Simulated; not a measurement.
# Distances in amorphous silicon

Amorphous silicon at 2.23 g/cm³. 76 atoms were held at 2500 K as a melt, then quenched to 100 K at 50 K/ps, with the modified Tersoff potential of Kumagai and co-workers (2007), then annealed at 700 K for 50 ps. After that cell and atoms were relaxed with RPBE. g(r) compares the number of pairs at each distance with that of a uniform spread of atoms; distances are smeared by 0.05 Å.

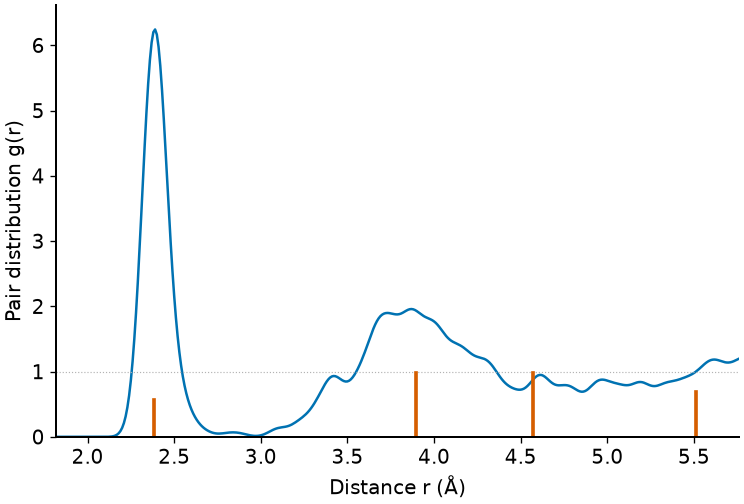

The Si–Si bonds average 2.41 Å, with a spread of 0.08 Å. Any cutoff between 2.88 and 3.08 Å counts the same neighbours: 4.11 for each Si atom on average. Bars mark the neighbour shells that the diamond structure has at this density, taller where they hold more atoms. The second peak, at 3.9 Å, stands near the second shell but is broad; the third shell, at 4.6 Å, has no peak of its own. The curves end at 5.8 Å, half the width of the periodic box.

Unless a measurement is named, the values are calculated.

Cost of the run (cell relaxation, RPBE, Si, 76 atoms, k-mesh 1×1×1, cutoff 420 eV): 21 s of wall time on 4 threads of AMD EPYC 9B45 (Zen 5), shared host.
